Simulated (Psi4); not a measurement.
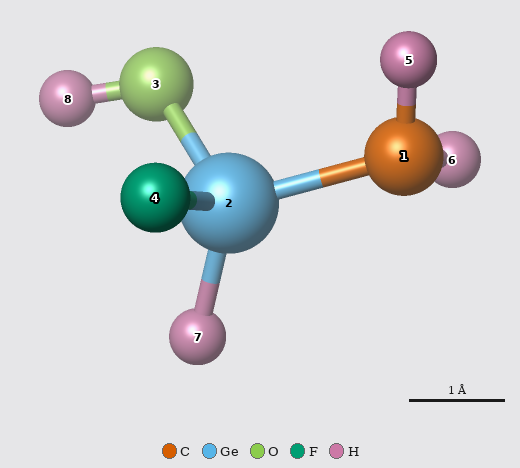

Fig. 1: The structure as given in the input (ball-and-stick view, seen at a tilt; atoms are numbered from 1 in the order of the input). Sticks mark near contacts.

**Single-point calculation, with input and output: CH4FGeO**

- system: CH4FGeO, multiplicity 2
- method: CAM-B3LYP/def2-SVP, UKS (Psi4 1.11)

Output
```
Psi4 1.11 release

   => Loading Basis Set <=

    Name: DEF2-SVP
    Role: ORBITAL
    Keyword: BASIS

         ---------------------------------------------------------
                                   SCF
                              UKS Reference
                        1 Threads,   1525 MiB Core
         ---------------------------------------------------------

  ==> Geometry <==

    Molecular point group: c1
    Full point group: C1

    Geometry (in Angstrom), charge = 0, multiplicity = 2:

       Center              X                  Y                   Z               Mass
    ------------   -----------------  -----------------  -----------------  -----------------
         C            0.218937324695     0.126805666447    -1.868962636485    12.000000000000
         GE           0.218937324695     0.126805666447     0.054019363515    73.921177761000
         O            0.218937324695    -1.562019992630     0.569954894731    15.994914619570
         F           -1.283295099023     0.821996014668     0.604871797223    18.998403162730
         H           -0.614398981487    -0.481074716343    -2.221824353442     1.007825032230
         H            1.151818062520    -0.295392375817    -2.244363224601     1.007825032230
         H            1.305224382576     0.932784192188     0.786197286666     1.007825032230
         H            0.208626342888    -1.671984430867     1.523265255499     1.007825032230

  Running in c1 symmetry.

  Rotational constants: A =      0.19192  B =      0.17863  C =      0.11531 [cm^-1]
  Rotational constants: A =   5753.69865  B =   5355.22136  C =   3456.78731 [MHz]
  Nuclear repulsion =  303.903248755824961

  Charge       = 0
  Multiplicity = 2
  Electrons    = 59
  Nalpha       = 30
  Nbeta        = 29

  ==> Algorithm <==

  SCF Algorithm Type is DF.
  DIIS enabled.
  MOM disabled.
  Fractional occupation disabled.
  Guess Type is SAD.
  Energy threshold   = 1.00e-06
  Density threshold  = 1.00e-06
  Integral threshold = 1.00e-12

  ==> Primary Basis <==

  Basis Set: DEF2-SVP
    Blend: DEF2-SVP
    Number of shells: 42
    Number of basis functions: 94
    Number of Cartesian functions: 100
    Spherical Harmonics?: true
    Max angular momentum: 2

  ==> DFT Potential <==

   => LibXC <=

    Version 7.1.2

   => Composite Functional: CAM-B3LYP <=

    CAM-B3LYP Hyb-GGA Exchange-Correlation Functional

    Deriv               =              1
    GGA                 =           TRUE
    Meta                =          FALSE

    Exchange Hybrid     =           TRUE
    MP2 Hybrid          =          FALSE

   => Exchange Functionals <=

    0.3500         Becke 88 [omega = 0.3300]
    0.4600   Short-range recipe for B88 functional - erf [omega = 0.3300]

   => Exact (HF) Exchange <=

    0.4600            HF,LR [omega = 0.3300]
    0.1900               HF

   => Correlation Functionals <=

    0.1900   Vosko, Wilk & Nusair (VWN5)
    0.8100   Lee, Yang & Parr

   => LibXC Density Thresholds  <==

    XC_HYB_GGA_XC_CAM_B3LYP:  1.00E-14

   => Molecular Quadrature <=

    Radial Scheme          =       TREUTLER
    Pruning Scheme         =           NONE
    Nuclear Scheme         =       TREUTLER

    Blocking Scheme        =         OCTREE
    BS radius alpha        =              1
    Pruning alpha          =              1
    Radial Points          =             75
    Spherical Points       =            302
    Total Points           =         173407
    Total Blocks           =           1357
    Max Points             =            256
    Max Functions          =             92
    Weights Tolerance      =       1.00E-15

   => Loading Basis Set <=

    Name: (DEF2-SVP AUX)
    Role: JKFIT
    Keyword: DF_BASIS_SCF

  ==> Integral Setup <==

  DFHelper Memory: AOs need 0.116 GiB; user supplied 0.776 GiB.
  SCF_SUBTYPE=INCORE selected. In-core MEM_DF algorithm will be used.
  Using in-core AOs.

  ==> MemDFJK: Density-Fitted J/K Matrices <==

    J tasked:                   Yes
    K tasked:                   Yes
    wK tasked:                  Yes
    Omega:                3.300E-01
    Memory [MiB]:               794
    Algorithm:                 Core
    Schwarz Cutoff:           1E-12
    Mask sparsity (%):       0.9507
    Fitting Condition:        1E-10

   => Auxiliary Basis Set <=

  Basis Set: (DEF2-SVP AUX)
    Blend: DEF2-UNIVERSAL-JKFIT
    Number of shells: 159
    Number of basis functions: 567
    Number of Cartesian functions: 726
    Spherical Harmonics?: true
    Max angular momentum: 5

  Cached 100.0% of DFT collocation blocks in 0.342 [GiB].

  Minimum eigenvalue in the overlap matrix is 1.2607714150E-02.
  Reciprocal condition number of the overlap matrix is 2.7105632043E-03.
    Using symmetric orthogonalization.

  ==> Pre-Iterations <==

  SCF Guess: Superposition of Atomic Densities via on-the-fly atomic UHF (no occupation information).

   -------------------------
    Irrep   Nso     Nmo
   -------------------------
     A         94      94
   -------------------------
    Total      94      94
   -------------------------

  ==> Iterations <==

                           Total Energy        Delta E     RMS |[F,P]|

   @DF-UKS iter SAD: -2288.28909222587845   -2.28829e+03   0.00000e+00
   @DF-UKS iter   1: -2290.95938752073607   -2.67030e+00   2.49992e-02 DIIS/ADIIS
   @DF-UKS iter   2: -2290.42405093304887    5.35337e-01   3.56794e-02 DIIS/ADIIS
   @DF-UKS iter   3: -2292.18039491910076   -1.75634e+00   1.28189e-03 DIIS/ADIIS
   @DF-UKS iter   4: -2292.18259840991777   -2.20349e-03   1.01412e-03 DIIS/ADIIS
   @DF-UKS iter   5: -2292.18564904920004   -3.05064e-03   1.19583e-04 DIIS/ADIIS
   @DF-UKS iter   6: -2292.18571691454008   -6.78653e-05   4.70379e-05 DIIS
   @DF-UKS iter   7: -2292.18573654910870   -1.96346e-05   1.38076e-05 DIIS
   @DF-UKS iter   8: -2292.18574074020125   -4.19109e-06   6.43068e-06 DIIS
   @DF-UKS iter   9: -2292.18574172025592   -9.80055e-07   4.10130e-06 DIIS
   @DF-UKS iter  10: -2292.18574186436945   -1.44114e-07   1.41631e-06 DIIS
   @DF-UKS iter  11: -2292.18574190078743   -3.64180e-08   3.56090e-07 DIIS
  Energy and wave function converged.

  ==> Post-Iterations <==

   Electrons on quadrature grid:
      Nalpha   =   30.0000022827 ; deviation = 2.283e-06
      Nbeta    =   28.9999915765 ; deviation = -8.424e-06
      Ntotal   =   58.9999938592 ; deviation = -6.141e-06

   @Spin Contamination Metric:   3.023679123E-03
   @S^2 Expected:                7.500000000E-01
   @S^2 Observed:                7.530236791E-01
   @S   Expected:                5.000000000E-01
   @S   Observed:                5.000000000E-01

    Orbital Energies [Eh]
    ---------------------

    Alpha Occupied:

       1A   -398.806272     2A    -49.863883     3A    -44.400532
       4A    -44.399923     5A    -44.399468     6A    -24.714907
       7A    -19.212018     8A    -10.300415     9A     -6.329232
      10A     -4.506857    11A     -4.504355    12A     -4.502470
      13A     -1.341251    14A     -1.332377    15A     -1.327327
      16A     -1.326159    17A     -1.325401    18A     -1.180378
      19A     -1.056099    20A     -0.786839    21A     -0.630836
      22A     -0.551972    23A     -0.514150    24A     -0.478659
      25A     -0.474061    26A     -0.455226    27A     -0.418884
      28A     -0.401235    29A     -0.380629    30A     -0.352166

    Alpha Virtual:

      31A      0.076007    32A      0.091907    33A      0.097280
      34A      0.133272    35A      0.160325    36A      0.172423
      37A      0.202695    38A      0.251279    39A      0.368407
      40A      0.406562    41A      0.415837    42A      0.460077
      43A      0.476629    44A      0.508329    45A      0.515684
      46A      0.591679    47A      0.649345    48A      0.679023
      49A      0.702993    50A      0.704430    51A      0.768649
      52A      0.793486    53A      0.846856    54A      0.874108
      55A      1.075411    56A      1.090720    57A      1.191287
      58A      1.282685    59A      1.298326    60A      1.338622
      61A      1.400267    62A      1.429504    63A      1.437246
      64A      1.546164    65A      1.592245    66A      1.660077
      67A      1.695888    68A      1.708411    69A      1.744810
      70A      1.834981    71A      1.936785    72A      1.954621
      73A      1.996554    74A      2.173153    75A      2.244520
      76A      2.274946    77A      2.403079    78A      2.449431
      79A      2.494735    80A      2.530545    81A      2.574263
      82A      2.663290    83A      2.790972    84A      2.844076
      85A      2.958304    86A      2.972127    87A      3.044066
      88A      3.176240    89A      3.206699    90A      3.208479
      91A      3.267952    92A      3.283129    93A      3.563238
      94A      3.773982

    Beta Occupied:

       1A   -398.806271     2A    -49.863753     3A    -44.400450
       4A    -44.399787     5A    -44.399371     6A    -24.714956
       7A    -19.211265     8A    -10.285038     9A     -6.329062
      10A     -4.506618    11A     -4.504303    12A     -4.502233
      13A     -1.341005    14A     -1.332062    15A     -1.327025
      16A     -1.325781    17A     -1.325359    18A     -1.180434
      19A     -1.054438    20A     -0.752275    21A     -0.624832
      22A     -0.549101    23A     -0.507297    24A     -0.475663
      25A     -0.469993    26A     -0.453800    27A     -0.413396
      28A     -0.397696    29A     -0.377374

    Beta Virtual:

      30A     -0.067604    31A      0.080226    32A      0.096296
      33A      0.105226    34A      0.136714    35A      0.165512
      36A      0.178877    37A      0.212940    38A      0.252592
      39A      0.372051    40A      0.409031    41A      0.418244
      42A      0.467052    43A      0.482192    44A      0.514182
      45A      0.542330    46A      0.624694    47A      0.659671
      48A      0.692168    49A      0.707646    50A      0.714968
      51A      0.775510    52A      0.801212    53A      0.857365
      54A      0.878166    55A      1.076085    56A      1.091626
      57A      1.195856    58A      1.285038    59A      1.306274
      60A      1.339533    61A      1.403634    62A      1.433623
      63A      1.451844    64A      1.547459    65A      1.604725
      66A      1.662582    67A      1.699868    68A      1.711142
      69A      1.753257    70A      1.835222    71A      1.954420
      72A      1.982148    73A      2.007787    74A      2.210681
      75A      2.276568    76A      2.284481    77A      2.410199
      78A      2.464114    79A      2.494933    80A      2.531335
      81A      2.577395    82A      2.666113    83A      2.792230
      84A      2.858641    85A      2.973225    86A      2.975427
      87A      3.045170    88A      3.177658    89A      3.206804
      90A      3.208619    91A      3.268197    92A      3.283265
      93A      3.563275    94A      3.775274

    Final Occupation by Irrep:
              A
    DOCC [    29 ]
    SOCC [     1 ]
    NA   [    30 ]
    NB   [    29 ]

  @DF-UKS Final Energy: -2292.18574190078743

   => Energetics <=

    Nuclear Repulsion Energy =            303.9032487558249613
    One-Electron Energy =               -3796.3436239980210303
    Two-Electron Energy =                1281.1366590090003683
    DFT Exchange-Correlation Energy =     -80.8820256675920746
    Empirical Dispersion Energy =           0.0000000000000000
    VV10 Nonlocal Energy =                  0.0000000000000000
    Total Energy =                      -2292.1857419007878889

  UHF NO Occupations:
  HONO-2 :   28  A 1.9996092
  HONO-1 :   29  A 1.9992238
  HONO-0 :   30  A 1.0000000
  LUNO+0 :   31  A 0.0007762
  LUNO+1 :   32  A 0.0003908
  LUNO+2 :   33  A 0.0003039
  LUNO+3 :   34  A 0.0000356

Computation Completed

Properties will be evaluated at   0.000000,   0.000000,   0.000000 [a0]

Properties computed using the SCF density matrix

 Multipole Moments:

 ------------------------------------------------------------------------------------
     Multipole            Electronic (a.u.)      Nuclear  (a.u.)        Total (a.u.)
 ------------------------------------------------------------------------------------

 L = 1.  Multiply by 2.5417464519 to convert [e a0] to [Debye]
 Dipole X            :         -0.3493797            1.0823045            0.7329247
 Dipole Y            :          3.1774663           -3.3925267           -0.2150604
 Dipole Z            :          3.0809955           -3.0961195           -0.0151240
 Magnitude           :                                                    0.7639754

 ------------------------------------------------------------------------------------

	total time  =         26 seconds =       0.43 minutes

  Variable Map:
  ----------------------------------------------------------------------------
  "CURRENT ENERGY"              =>   -2292.185741900787
  "CURRENT REFERENCE ENERGY"    =>   -2292.185741900787
  "DD SOLVATION ENERGY"         =>       0.000000000000
  "DFT FUNCTIONAL TOTAL ENERGY" =>   -2292.185741900788
  "DFT TOTAL ENERGY"            =>   -2292.185741900788
  "DFT VV10 ENERGY"             =>       0.000000000000
  "DFT XC ENERGY"               =>     -80.882025667592
  "GRID ELECTRONS ALPHA"        =>      30.000002282708
  "GRID ELECTRONS BETA"         =>      28.999991576455
  "GRID ELECTRONS TOTAL"        =>      58.999993859163
  "NUCLEAR REPULSION ENERGY"    =>     303.903248755825
  "ONE-ELECTRON ENERGY"         =>   -3796.343623998021
  "PCM POLARIZATION ENERGY"     =>       0.000000000000
  "PE ENERGY"                   =>       0.000000000000
  "SCF ITERATION ENERGY"        =>   -2292.185741900787
  "SCF ITERATIONS"              =>      11.000000000000
  "SCF TOTAL ENERGY"            =>   -2292.185741900787
  "TWO-ELECTRON ENERGY"         =>    1281.136659009000
  "XC GRID RADIAL POINTS"       =>      75.000000000000
  "XC GRID SPHERICAL POINTS"    =>     302.000000000000
  "XC GRID TOTAL POINTS"        =>  173407.000000000000

  Array Variable Map:
  ----------------------------------------------------------------------------
  "CURRENT DIPOLE"              =>       0.732924733310 ... -0.015124041717 1 by 3
  "SCF DIPOLE"                  =>       0.732924733310 ... -0.015124041717 1 by 3
  "SCF TOTAL ENERGIES"          =>   -2288.289092225878 ... -2292.185741900787 1 by 12

    Psi4 run time: 0:00:26.10
```

This output came from the following input.

Input file (input.inp)
```
memory 1600 mb

molecule {
  0 2
  C
  Ge 1 1.922982
  O 2 1.765877 1 106.98789
  F 2 1.744543 3 106.78923 1 115.91498
  H 1 1.090174 2 108.8853 4 -60.94238
  H 1 1.090616 5 109.06143 2 120.20524
  H 2 1.538085 4 104.42043 3 -117.90924
  H 3 0.959687 2 113.56644 7 49.93046
  symmetry c1
}

set {
  basis     def2-SVP
  reference uks
}

result, w = energy("cam-b3lyp", return_wfn=True)
print_variables()
```

Command:
```bash
psi4 input.inp input.out -n 1
```

Summary

```json
{"quantity": "outcome", "value": "converged"}
{"quantity": "total energy", "value": "−2292.185742 hartree"}
{"quantity": "basis functions", "value": "94"}
{"quantity": "⟨S²⟩", "value": "0.753"}
{"quantity": "dipole moment", "value": "1.94 D"}
{"quantity": "hardware", "value": "1 thread of AMD EPYC 7571, 32 GiB of memory available, shared host"}
{"quantity": "wall time", "value": "28 s"}
{"quantity": "peak memory", "value": "0.69 GiB"}
```
